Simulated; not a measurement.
# KHg3S2: from a guess to a relaxed structure, part 2 of 3

The task: take a trial cell of KHg3S2 to zero force and stress.

DFT PBE, scalar-relativistic, plane waves, PAW. The steps go on from the part before.

### 4 Full relaxation

The end of the coarse run is made exact in the group found at a tolerance of 0.06 Å and reduced to its primitive cell.

Contents of input.yaml:

```yaml
crystal:
  lattice:
    - [4.411627773, 0.0, 0.0]
    - [0.0, 4.411627773, 0.0]
    - [0.0, 0.0, 8.0442835261]
  atoms:
    - { symbol: K, position: [0.0, 0.0, 0.0] }
    - { symbol: Hg, position: [0.0, 0.5, 0.3657759571] }
    - { symbol: Hg, position: [0.5, 0.0, 0.6342240429] }
    - { symbol: Hg, position: [0.5, 0.5, 0.0] }
    - { symbol: S, position: [0.0, 0.5, 0.6889850742] }
    - { symbol: S, position: [0.5, 0.0, 0.3110149258] }
basis:
  ecutwfc: 420
kpoints:
  mp_grid: { grid: [8, 8, 6] }
hamiltonian:
  xc: pbe
scf:
  occupations: { method: gaussian, width: 0.1 }
output:
  forces: true
  stress: true
  eigenvalues: true
relax:
  adjacent_minimum: "off"
  f_tol: 0.01
  max_steps: 80
  cell: { stress_tol: 0.05 }
```

Command:

```console
$ dft run input.yaml --threads 1 --pin off --max-ram 2560MiB --backend cpu --events-out ev --progress --plain --runs-dir out
```

The log of the run:

```text
Warning: RAYON_NUM_THREADS=1 ignored (pool sized by the plan → 1); use --threads N
Engine: dft, x86_64-unknown-linux-gnu
Pseudopotentials: kind: paw
Pseudopotential: K, paw, valence charge 9, recommended cutoff 420 eV (normal), K.paw
Pseudopotential: Hg, paw, valence charge 20, recommended cutoff 420 eV (normal), Hg.paw
Pseudopotential: S, paw, valence charge 6, recommended cutoff 420 eV (normal), S.paw
Functional definition: PBE
  parameter kappa = 0.804
  parameter beta = 0.06672455060314922
  exchange = pbe_x(kappa = kappa, mu = beta*pi^2/3)
  correlation = pbe_c(beta = beta)
Crystal: 6 atoms, lattice volume = 156.562 Å³
Basis set: ecut = 420 eV, 3067 PW (Γ), exchange–correlation on 60×60×108 points (8 copies of the dense FFT grid, shifted against one another)
Bands: 49, of which v1, the nominal top of the filled ones, is band 41 counted from 1 (40 counted from 0)
Symmetry: 8 space group operations
Space group: P-4m2 (ITA 115), of the structure as read, at distance tolerance 5.4e-5 Å
k-points: 60 of 384 (time reversal used)
Non-local potential: K, projectors of the file, l = 0: 3, l = 1: 2, l = 2: 2
Non-local potential: Hg, projectors of the file, l = 0: 3, l = 1: 2, l = 2: 2, l = 3: 1
Non-local potential: S, projectors of the file, l = 0: 2, l = 1: 2, l = 2: 2
PAW form: soft (Blöchl's): semilocal exchange-correlation on the pseudo side does not see the compensation charge
PAW one-centre angular grid: K, 110 points (default); XC on 64 Gauss nodes
PAW one-centre angular grid: Hg, 590 points (default); XC on 64 Gauss nodes
PAW one-centre angular grid: S, 110 points (default); XC on 64 Gauss nodes
Initial density: superposition of atomic densities (neutral atoms: chi_scale 0, normalization atom), corrected by the library's trained network
Initial wavefunctions: pseudopotential atomic-orbital guess
Functional: x = pbe(κ = 0.804, μ = 0.2195149727645171), c = pbe(β = 0.06672455060314922)
SCF iter   1: F=—  HF=-44782.579451 eV  |F-HF|=—  |Δ(HF+E_count)|=         —  Δρ=2.60e-3  dr2=9.49e-3  ethr=1.77e-3  ⟨swp⟩=6.9  Hψ=10837  notcnv=0  defer=47
preconditioner: auto → Kerker (q_TF=auto, 2.445 Å⁻¹)  [metal: Δε(μ)=0.053 eV  Ē_g=10.271 eV  σ=0.100 eV  W_gap=0.29  n_scr=38 (ndim 8)  ℏωp=22.0 eV  f_vac=0.010  D(μ)=1.73/eV (n_scr^D=2)]
SCF iter   2: F=—  HF=-44782.579890 eV  |F-HF|=—  |Δ(HF+E_count)|=   4.39e-4  Δρ=1.51e-3  dr2=3.86e-3  ethr=1.17e-5  ⟨swp⟩=2.0  Hψ=4419  notcnv=0  defer=53
SCF iter   3: F=—  HF=-44782.579104 eV  |F-HF|=—  |Δ(HF+E_count)|=   7.86e-4  Δρ=2.80e-4  dr2=1.73e-4  ethr=4.77e-6  ⟨swp⟩=2.0  Hψ=4261  notcnv=0  defer=53
SCF iter   4: F=—  HF=-44782.579109 eV  |F-HF|=—  |Δ(HF+E_count)|=   5.89e-6  Δρ=1.34e-4  dr2=6.30e-5  ethr=2.13e-7  ⟨swp⟩=1.0  Hψ=2778  notcnv=0  defer=53
SCF iter   5: F=—  HF=-44782.579199 eV  |F-HF|=—  |Δ(HF+E_count)|=   8.97e-5  Δρ=4.13e-5  dr2=6.22e-6  ethr=7.77e-8  ⟨swp⟩=2.0  Hψ=3297  notcnv=0  defer=53
SCF iter   6: F=—  HF=-44782.579201 eV  |F-HF|=—  |Δ(HF+E_count)|=   1.35e-6  Δρ=1.96e-5  dr2=1.28e-6  ethr=7.68e-9  ⟨swp⟩=2.2  Hψ=3928  notcnv=0  defer=53
SCF iter   7: F=—  HF=-44782.579201 eV  |F-HF|=—  |Δ(HF+E_count)|=   4.22e-7  Δρ=6.35e-6  dr2=1.74e-7  ethr=1.58e-9  ⟨swp⟩=2.0  Hψ=4346  notcnv=0  defer=53
SCF iter   8: F=-44782.579201 eV  HF=-44782.579201 eV  |F-HF|=7.47e-9  |Δ(HF+E_count)|=   6.14e-8  Δρ=2.20e-6  dr2=2.65e-8  ethr=1.23e-10  ⟨swp⟩=9.4  Hψ=11656  notcnv=0
SCF 1 converged in 8 iterations: F = -44782.579201 eV  dr2 = 2.65e-8
relax step   1: F+E_penalty+E_count = -44782.57920101 eV  Δ(F+E_penalty+E_count) = +0.000e0 eV  max|allowed force component| = 5.626e-2 eV/Å  Δτ_max = 0.0000 Å  P = -0.142 GPa  Ω = 156.562 Å³  (8 SCF iters, dr2 threshold 1.00e-7 eV, accepted)
Crystal: 6 atoms, lattice volume = 155.337 Å³
Basis set: ecut = 420 eV, 3051 PW (Γ), exchange–correlation on 60×60×108 points (8 copies of the dense FFT grid, shifted against one another)
Initial density: handed on by an earlier stage of this run
Initial wavefunctions: those handed on with the density
iter 1 solved again at ethr=1.43e-6 eV; its pass at ethr=3.10e-3 eV (dr2=1.16e-3 eV) is discarded
SCF iter   1: F=—  HF=-44782.585148 eV  |F-HF|=—  |Δ(HF+E_count)|=         —  Δρ=7.07e-4  dr2=1.12e-3  ethr=1.43e-6  ⟨swp⟩=3.0  Hψ=14901  notcnv=0
preconditioner: auto → Kerker (q_TF=auto, 2.448 Å⁻¹)  [metal: Δε(μ)=0.056 eV  Ē_g=10.280 eV  σ=0.100 eV  W_gap=0.29  n_scr=38 (ndim 8)  ℏωp=22.1 eV  f_vac=0.007  D(μ)=1.66/eV (n_scr^D=2)]
SCF iter   2: F=—  HF=-44782.585066 eV  |F-HF|=—  |Δ(HF+E_count)|=   8.20e-5  Δρ=4.06e-4  dr2=6.07e-4  ethr=1.38e-6  ⟨swp⟩=1.0  Hψ=2940  notcnv=0
SCF iter   3: F=—  HF=-44782.584970 eV  |F-HF|=—  |Δ(HF+E_count)|=   9.59e-5  Δρ=9.82e-5  dr2=9.61e-5  ethr=7.49e-7  ⟨swp⟩=2.0  Hψ=3099  notcnv=0
SCF iter   4: F=—  HF=-44782.585093 eV  |F-HF|=—  |Δ(HF+E_count)|=   1.23e-4  Δρ=4.08e-5  dr2=8.58e-6  ethr=1.19e-7  ⟨swp⟩=2.0  Hψ=3244  notcnv=0
SCF iter   5: F=—  HF=-44782.585093 eV  |F-HF|=—  |Δ(HF+E_count)|=   5.53e-7  Δρ=1.74e-5  dr2=9.52e-7  ethr=1.06e-8  ⟨swp⟩=2.1  Hψ=3587  notcnv=0
SCF iter   6: F=-44782.585093 eV  HF=-44782.585093 eV  |F-HF|=1.88e-8  |Δ(HF+E_count)|=   2.70e-7  Δρ=5.15e-6  dr2=7.15e-8  ethr=6.61e-10  ⟨swp⟩=6.0  Hψ=11777  notcnv=0
SCF 2 converged in 6 iterations: F = -44782.585093 eV  dr2 = 7.15e-8
relax step   2: F+E_penalty+E_count = -44782.58509313 eV  Δ(F+E_penalty+E_count) = -5.892e-3 eV  max|allowed force component| = 5.849e-2 eV/Å  Δτ_max = 0.0090 Å  P = +0.047 GPa  Ω = 155.337 Å³  energy of the carried Pulay correction = +2.057e-4 eV  (6 SCF iters, dr2 threshold 5.36e-7 eV, accepted)
Crystal: 6 atoms, lattice volume = 154.821 Å³
Basis set: ecut = 420 eV, 3035 PW (Γ), exchange–correlation on 60×60×108 points (8 copies of the dense FFT grid, shifted against one another)
iter 1 solved again at ethr=3.73e-6 eV; its pass at ethr=3.10e-3 eV (dr2=3.02e-3 eV) is discarded
SCF iter   1: F=—  HF=-44782.587499 eV  |F-HF|=—  |Δ(HF+E_count)|=         —  Δρ=1.82e-3  dr2=3.20e-3  ethr=3.73e-6  ⟨swp⟩=2.0  Hψ=14826  notcnv=0
preconditioner: auto → Kerker (q_TF=auto, 2.449 Å⁻¹)  [metal: Δε(μ)=0.063 eV  Ē_g=10.272 eV  σ=0.100 eV  W_gap=0.34  n_scr=38 (ndim 8)  ℏωp=22.1 eV  f_vac=0.009  D(μ)=1.61/eV (n_scr^D=2)]
SCF iter   2: F=—  HF=-44782.586964 eV  |F-HF|=—  |Δ(HF+E_count)|=   5.35e-4  Δρ=1.04e-3  dr2=1.31e-3  ethr=3.73e-6  ⟨swp⟩=1.0  Hψ=2940  notcnv=0
SCF iter   3: F=—  HF=-44782.586604 eV  |F-HF|=—  |Δ(HF+E_count)|=   3.61e-4  Δρ=1.60e-4  dr2=8.21e-5  ethr=1.62e-6  ⟨swp⟩=2.0  Hψ=4424  notcnv=0
SCF iter   4: F=—  HF=-44782.586738 eV  |F-HF|=—  |Δ(HF+E_count)|=   1.34e-4  Δρ=5.05e-5  dr2=8.10e-6  ethr=1.01e-7  ⟨swp⟩=2.0  Hψ=3876  notcnv=0
SCF iter   5: F=—  HF=-44782.586739 eV  |F-HF|=—  |Δ(HF+E_count)|=   9.40e-7  Δρ=1.96e-5  dr2=8.92e-7  ethr=1.00e-8  ⟨swp⟩=2.0  Hψ=4425  notcnv=0
SCF iter   6: F=-44782.586740 eV  HF=-44782.586740 eV  |F-HF|=2.53e-8  |Δ(HF+E_count)|=   6.11e-7  Δρ=6.87e-6  dr2=1.29e-7  ethr=6.59e-10  ⟨swp⟩=5.5  Hψ=11708  notcnv=0
SCF 3 converged in 6 iterations: F = -44782.586740 eV  dr2 = 1.29e-7
relax step   3: F+E_penalty+E_count = -44782.58673954 eV  Δ(F+E_penalty+E_count) = -1.646e-3 eV  max|allowed force component| = 1.130e-1 eV/Å  Δτ_max = 0.0334 Å  P = -0.201 GPa  Ω = 154.821 Å³  energy of the carried Pulay correction = +2.930e-4 eV  (6 SCF iters, dr2 threshold 5.34e-7 eV, accepted)
Crystal: 6 atoms, lattice volume = 154.229 Å³
Basis set: ecut = 420 eV, 3011 PW (Γ), exchange–correlation on 60×60×108 points (8 copies of the dense FFT grid, shifted against one another)
iter 1 solved again at ethr=2.32e-6 eV; its pass at ethr=3.10e-3 eV (dr2=1.88e-3 eV) is discarded
SCF iter   1: F=—  HF=-44782.589954 eV  |F-HF|=—  |Δ(HF+E_count)|=         —  Δρ=8.24e-4  dr2=1.87e-3  ethr=2.32e-6  ⟨swp⟩=2.9  Hψ=12835  notcnv=0
preconditioner: auto → Kerker (q_TF=auto, 2.451 Å⁻¹)  [metal: Δε(μ)=0.026 eV  Ē_g=10.296 eV  σ=0.100 eV  W_gap=0.15  n_scr=38 (ndim 8)  ℏωp=22.2 eV  f_vac=0.007  D(μ)=1.80/eV (n_scr^D=6)]
SCF iter   2: F=—  HF=-44782.589750 eV  |F-HF|=—  |Δ(HF+E_count)|=   2.04e-4  Δρ=4.49e-4  dr2=7.62e-4  ethr=2.31e-6  ⟨swp⟩=1.1  Hψ=2944  notcnv=0
SCF iter   3: F=—  HF=-44782.589621 eV  |F-HF|=—  |Δ(HF+E_count)|=   1.29e-4  Δρ=1.05e-4  dr2=1.30e-4  ethr=9.41e-7  ⟨swp⟩=2.0  Hψ=3231  notcnv=0
SCF iter   4: F=—  HF=-44782.589740 eV  |F-HF|=—  |Δ(HF+E_count)|=   1.19e-4  Δρ=7.06e-5  dr2=2.57e-5  ethr=1.61e-7  ⟨swp⟩=2.0  Hψ=3217  notcnv=0
SCF iter   5: F=—  HF=-44782.589735 eV  |F-HF|=—  |Δ(HF+E_count)|=   4.20e-6  Δρ=3.08e-5  dr2=3.52e-6  ethr=3.17e-8  ⟨swp⟩=2.0  Hψ=4029  notcnv=0
SCF iter   6: F=—  HF=-44782.589735 eV  |F-HF|=—  |Δ(HF+E_count)|=   3.16e-7  Δρ=1.11e-5  dr2=7.68e-7  ethr=4.35e-9  ⟨swp⟩=2.1  Hψ=4760  notcnv=0
SCF iter   7: F=-44782.589735 eV  HF=-44782.589735 eV  |F-HF|=1.88e-8  |Δ(HF+E_count)|=   9.98e-8  Δρ=4.89e-6  dr2=7.53e-8  ethr=7.41e-10  ⟨swp⟩=5.9  Hψ=10444  notcnv=0
SCF 4 converged in 7 iterations: F = -44782.589735 eV  dr2 = 7.53e-8
relax step   4: F+E_penalty+E_count = -44782.58973506 eV  Δ(F+E_penalty+E_count) = -2.996e-3 eV  max|allowed force component| = 4.528e-2 eV/Å  Δτ_max = 0.0293 Å  P = +0.083 GPa  Ω = 154.229 Å³  energy of the carried Pulay correction = +3.932e-4 eV  (7 SCF iters, dr2 threshold 6.00e-7 eV, accepted)
Crystal: 6 atoms, lattice volume = 154.735 Å³
iter 1 solved again at ethr=7.65e-7 eV; its pass at ethr=3.10e-3 eV (dr2=6.20e-4 eV) is discarded
SCF iter   1: F=—  HF=-44782.590252 eV  |F-HF|=—  |Δ(HF+E_count)|=         —  Δρ=4.80e-4  dr2=5.13e-4  ethr=7.65e-7  ⟨swp⟩=2.6  Hψ=12704  notcnv=0
preconditioner: auto → Kerker (q_TF=auto, 2.449 Å⁻¹)  [metal: Δε(μ)=0.042 eV  Ē_g=10.287 eV  σ=0.100 eV  W_gap=0.23  n_scr=38 (ndim 8)  ℏωp=22.1 eV  f_vac=0.007  D(μ)=1.72/eV (n_scr^D=2)]
SCF iter   2: F=—  HF=-44782.590204 eV  |F-HF|=—  |Δ(HF+E_count)|=   4.86e-5  Δρ=2.64e-4  dr2=2.24e-4  ethr=6.33e-7  ⟨swp⟩=1.0  Hψ=2940  notcnv=0
SCF iter   3: F=—  HF=-44782.590167 eV  |F-HF|=—  |Δ(HF+E_count)|=   3.67e-5  Δρ=6.07e-5  dr2=4.76e-5  ethr=2.77e-7  ⟨swp⟩=2.0  Hψ=3128  notcnv=0
SCF iter   4: F=—  HF=-44782.590311 eV  |F-HF|=—  |Δ(HF+E_count)|=   1.44e-4  Δρ=4.34e-5  dr2=1.25e-5  ethr=5.88e-8  ⟨swp⟩=2.0  Hψ=3125  notcnv=0
SCF iter   5: F=—  HF=-44782.590308 eV  |F-HF|=—  |Δ(HF+E_count)|=   3.09e-6  Δρ=2.09e-5  dr2=1.28e-6  ethr=1.55e-8  ⟨swp⟩=2.1  Hψ=4103  notcnv=0
SCF iter   6: F=—  HF=-44782.590308 eV  |F-HF|=—  |Δ(HF+E_count)|=   1.22e-7  Δρ=5.84e-6  dr2=1.32e-7  ethr=1.58e-9  ⟨swp⟩=2.1  Hψ=4920  notcnv=0
SCF iter   7: F=-44782.590308 eV  HF=-44782.590308 eV  |F-HF|=2.69e-9  |Δ(HF+E_count)|=   8.18e-9  Δρ=2.34e-6  dr2=1.46e-8  ethr=1.58e-10  ⟨swp⟩=5.5  Hψ=10487  notcnv=0
SCF 5 converged in 7 iterations: F = -44782.590308 eV  dr2 = 1.46e-8
relax step   5: F+E_penalty+E_count = -44782.59030788 eV  Δ(F+E_penalty+E_count) = -5.728e-4 eV  max|allowed force component| = 2.663e-4 eV/Å  Δτ_max = 0.0127 Å  P = -0.015 GPa  Ω = 154.735 Å³  energy of the carried Pulay correction = +3.075e-4 eV  (7 SCF iters, dr2 threshold 1.28e-7 eV, accepted)
Basis set: ecut = 420 eV, 3035 PW (Γ), exchange–correlation on 60×60×120 points (8 copies of the dense FFT grid, shifted against one another)
Initial wavefunctions: pseudopotential atomic-orbital guess (no wavefunctions were taken with the density)
iter 1 solved again at ethr=1.44e-7 eV; its pass at ethr=3.10e-3 eV (dr2=1.17e-4 eV) is discarded
SCF iter   1: F=—  HF=-44782.589380 eV  |F-HF|=—  |Δ(HF+E_count)|=         —  Δρ=1.46e-4  dr2=1.10e-6  ethr=1.44e-7  ⟨swp⟩=3.0  Hψ=18452  notcnv=0
preconditioner: auto → Kerker (q_TF=auto, 2.449 Å⁻¹)  [metal: Δε(μ)=0.041 eV  Ē_g=10.285 eV  σ=0.100 eV  W_gap=0.23  n_scr=38 (ndim 8)  ℏωp=22.1 eV  f_vac=0.007  D(μ)=1.72/eV (n_scr^D=2)]
SCF iter   2: F=—  HF=-44782.589908 eV  |F-HF|=—  |Δ(HF+E_count)|=   5.28e-4  Δρ=7.43e-5  dr2=2.84e-7  ethr=1.36e-9  ⟨swp⟩=2.1  Hψ=4546  notcnv=0
SCF iter   3: F=—  HF=-44782.590026 eV  |F-HF|=—  |Δ(HF+E_count)|=   1.18e-4  Δρ=2.54e-6  dr2=3.10e-9  ethr=3.50e-10  ⟨swp⟩=2.0  Hψ=4479  notcnv=0
SCF iter   4: F=—  HF=-44782.590026 eV  |F-HF|=—  |Δ(HF+E_count)|=   8.19e-8  Δρ=6.95e-7  dr2=1.04e-9  ethr=3.82e-12  ⟨swp⟩=3.0  Hψ=5380  notcnv=0
SCF iter   5: F=—  HF=-44782.590026 eV  |F-HF|=—  |Δ(HF+E_count)|=   2.11e-9  Δρ=2.07e-7  dr2=1.15e-10  ethr=1.29e-12  ⟨swp⟩=2.1  Hψ=4068  notcnv=0
SCF iter   6: F=-44782.590026 eV  HF=-44782.590026 eV  |F-HF|=1.46e-11  |Δ(HF+E_count)|=  7.28e-11  Δρ=4.57e-8  dr2=1.22e-11  ethr=1.00e-12  ⟨swp⟩=5.0  Hψ=10219  notcnv=0
SCF 6 converged in 6 iterations: F = -44782.590026 eV  dr2 = 1.22e-11
relax step   6: F+E_penalty+E_count = -44782.59002640 eV  Δ(F+E_penalty+E_count) = +2.815e-4 eV  max|allowed force component| = 2.424e-4 eV/Å  Δτ_max = 0.0000 Å  P = -0.015 GPa  Ω = 154.735 Å³  stress off target by 1.75e-2 GPa  SCF on the basis re-selected at this cell (its energy is not comparable with the rows above)  (6 SCF iters)
basis re-selected at this cell: Δ(F+E_penalty+E_count) = +2.815e-4 eV, ΔP = -0.000 GPa vs the last step (what re-selecting the basis moved, of the pressure what is left beyond the Pulay correction that the steps carried, after the strain that the cell walked since its last selection, with what the two solves' SCF thresholds leave and, on support functions, any second-order correction that the steps lacked; it is no measure of the basis error at this ecutwfc). The dense FFT grid was sized anew with the basis: this SCF ran on 30×30×60 points, the steps before it on 30×30×54, so part of this shift can come from that change (see relax.cell in the input reference). This SCF's stress stands 1.75e-2 GPa from its target on what of the cell is left free (relax.cell.stress_tol is 5.00e-2 GPa) and its largest allowed force component is 2.42e-4 eV/Å (relax.f_tol is 1.00e-2 eV/Å): within both
SCF converged after 6 iterations
Free energy (F): -44782.590026 eV
Harris-Foulkes:  -44782.590026 eV  (|F-HF|=1.46e-11)
Internal energy: -44782.581445 eV  (E = F + TS)
E sigma→0 (E₀):  -44782.585736 eV
Entropy (-TS):   -0.008581 eV (-1.430 meV/atom)
Fermi energy:    8.768972 eV
--- Per-component energies (eV) ---
  E_band       = -1521.187729
  E_kinetic    = 2276.380887
  E_local      = -10133.240564  (includes V_loc(G=0)·N_el)
  E_nonlocal   = 289.886148
  E_hartree    = 4268.546848
  E_xc         = -987.828388
  E_vxc        = -1122.626012  (∫ρ·V_xc dr)
  E_paw        = -31818.339458  (= ΣΔE_a)
  E_vpaw       = -1368.684701  (= ΣTr[D̂ρ^β])
  E_aug_tail   = 0.002809  (compensation charges beyond the density's cutoff)
  E_ewald      = -8677.989727
  E_smearing   = -0.008581  (= −TS)
  E_closure    = -0.000000  (closes the sum)
  Σ components = -44782.590026   (vs F -44782.590026, Δ=0.00e0)
--- Forces (eV/Å), atoms counted from 1 ---
  atom   1  K     -0.00000000     0.00000000    -0.00000000
  atom   2  Hg    -0.00000000    -0.00000000     0.00009123
  atom   3  Hg    -0.00000000    -0.00000000    -0.00009123
  atom   4  Hg    -0.00000000     0.00000000    -0.00000000
  atom   5  S      0.00000000    -0.00000000     0.00024241
  atom   6  S     -0.00000000    -0.00000000    -0.00024241
  max |Σ_I F_I| component: 7.98e-17 eV/Å
--- Stress (GPa, compression-positive) ---
       -0.017532       0.000000       0.000000
        0.000000      -0.017532       0.000000
        0.000000       0.000000      -0.010249
  P = ⅓ Tr σ = -0.0151 GPa (-0.151 kbar)
--- Band table (eV; the first three rows and the last of 60) ---
  k-point 0: bands = ["-105.7191", "-105.4090", "-105.4089", "-54.2220", "-54.2220", "-54.0682", "-53.9010", "-53.9000", "-53.8634", "-53.8634", "-53.8528", "-53.8528", "-21.5057", "-5.0884", "-5.0884", "-5.0347", "-3.5491", "-3.1397", "2.0320", "2.1330", "2.3078", "2.3157", "2.3157", "2.4938", "2.5086", "2.5691", "2.5758", "2.5758", "2.6441", "2.7399", "2.8416", "2.8416", "2.8569", "3.7699", "5.0901", "5.9358", "6.6722", "6.6722", "7.4268", "7.4268", "8.2170", "9.2007", "12.4325", "14.0051", "14.0051", "14.0128", "14.5148", "14.9602", "15.1444"]
  k-point 1: bands = ["-105.7191", "-105.4090", "-105.4089", "-54.2220", "-54.2220", "-54.0682", "-53.9010", "-53.9000", "-53.8634", "-53.8634", "-53.8528", "-53.8528", "-21.5057", "-5.0884", "-5.0884", "-5.0381", "-3.5250", "-3.1587", "2.0123", "2.1333", "2.3085", "2.3172", "2.3172", "2.4085", "2.5236", "2.5684", "2.5882", "2.5882", "2.6431", "2.7437", "2.8248", "2.8248", "2.8576", "3.9160", "5.0093", "6.0999", "6.6878", "6.6878", "7.4144", "7.4144", "8.2181", "8.8407", "12.7448", "13.6422", "13.9691", "13.9691", "14.8626", "15.1911", "15.1911"]
  k-point 2: bands = ["-105.7191", "-105.4090", "-105.4089", "-54.2220", "-54.2220", "-54.0682", "-53.9010", "-53.9000", "-53.8634", "-53.8634", "-53.8528", "-53.8528", "-21.5057", "-5.0884", "-5.0884", "-5.0450", "-3.4667", "-3.2070", "1.9766", "2.1338", "2.2476", "2.3203", "2.3203", "2.3486", "2.5283", "2.5715", "2.6210", "2.6210", "2.6411", "2.7509", "2.7834", "2.7834", "2.8591", "4.2183", "4.8305", "6.5253", "6.7204", "6.7204", "7.3880", "7.3880", "7.9578", "8.3743", "12.8599", "13.7997", "13.8958", "13.8958", "14.8393", "15.3579", "15.3579"]
  k-point 59: bands = ["-105.7191", "-105.4089", "-105.4089", "-54.2222", "-54.2222", "-54.0682", "-53.9005", "-53.9005", "-53.8640", "-53.8629", "-53.8535", "-53.8524", "-21.4957", "-5.2040", "-5.2040", "-4.9572", "-3.1163", "-3.1163", "2.1012", "2.3177", "2.3358", "2.3470", "2.3470", "2.4634", "2.4909", "2.5231", "2.5231", "2.6801", "2.7375", "2.8815", "2.8815", "2.9565", "2.9565", "5.0662", "5.3920", "5.4358", "5.4358", "5.5390", "6.5423", "7.6887", "8.1570", "8.1570", "11.1932", "11.1932", "13.2208", "14.0417", "14.6961", "14.7658", "16.0382"]
--- Relaxed structure (5 steps of the walk, 5 accepted, 1 SCFs on fresh bases) ---
  F+E_penalty+E_count = -44782.59002640 eV   max|allowed force component| = 2.424e-4 eV/Å   (the final SCF, on the basis selected at the relaxed cell)
  cell:  # Å, volume = 154.7350 Å³
    - [4.346010268642441, -3.152881480880575e-34, -1.8129068515063304e-33]
    - [-3.152881480880575e-34, 4.346010268642441, 0.0]
    - [-3.30570425936209e-33, 0.0, 8.192323690646063]
  atoms:
    - { symbol: K, position: [7.09406214817856e-34, -8.228159064237263e-84, 1.4376448984743238e-19] }
    - { symbol: Hg, position: [-2.073648935621425e-34, 0.49999999999999994, 0.36471820621955636] }
    - { symbol: Hg, position: [0.49999999999999994, -5.345529420184391e-51, 0.6352817937804435] }
    - { symbol: Hg, position: [0.49999999999999994, 0.49999999999999994, 1.437644898474324e-19] }
    - { symbol: S, position: [1.4188124296357114e-34, 0.49999999999999994, 0.6875723846065679] }
    - { symbol: S, position: [0.49999999999999994, -5.345529420184391e-51, 0.3124276153934318] }
```

Wall time 2.1 min (1 thread of INTEL XEON PLATINUM 8581C at 2.30GHz (Emerald Rapids), shared host); peak memory 0.63 GiB.

The steps of the relaxation:

| step | energy from step 1 (eV/cell) | largest force component (eV/Å) | pressure (GPa) | volume (Å³) |
| --- | --- | --- | --- | --- |
| 1 | 0.0000 | 0.0563 | -0.14 | 156.56 |
| 2 | -0.0059 | 0.0585 | 0.05 | 155.34 |
| 3 | -0.0075 | 0.1130 | -0.20 | 154.82 |
| 4 | -0.0105 | 0.0453 | 0.08 | 154.23 |
| 5 | -0.0111 | 0.0003 | -0.02 | 154.74 |
| 6 | -0.0108 | 0.0002 | -0.02 | 154.74 |

Step 1 is the start. Step 6 repeats the geometry before it on a plane-wave basis chosen anew for that cell, so its energy need not be comparable with the rows above.

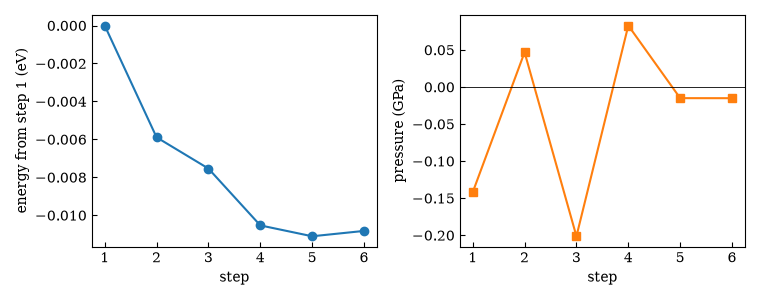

Energy and pressure along the relaxation.

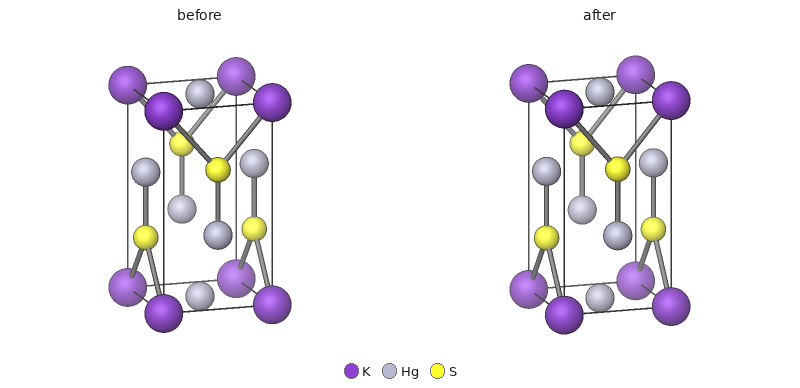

The structure before (left) and after (right) the relaxation, drawn at the same scale.

|  | before | after | change |
| --- | --- | --- | --- |
| a (Å) | 4.412 | 4.346 | -1.5 % |
| b (Å) | 4.412 | 4.346 | -1.5 % |
| c (Å) | 8.044 | 8.192 | +1.8 % |
| volume (Å³/atom) | 26.09 | 25.79 | -1.2 % |
| shortest distance (Å) | 2.600 | 2.645 | +1.7 % |
| space group (0.01 Å) | P-4m2 | P-4m2 | same |

Forces and stress were held to the start's 8 operations: a distortion of lower symmetry was not tested.

(Part 2 of 3 ends here.)
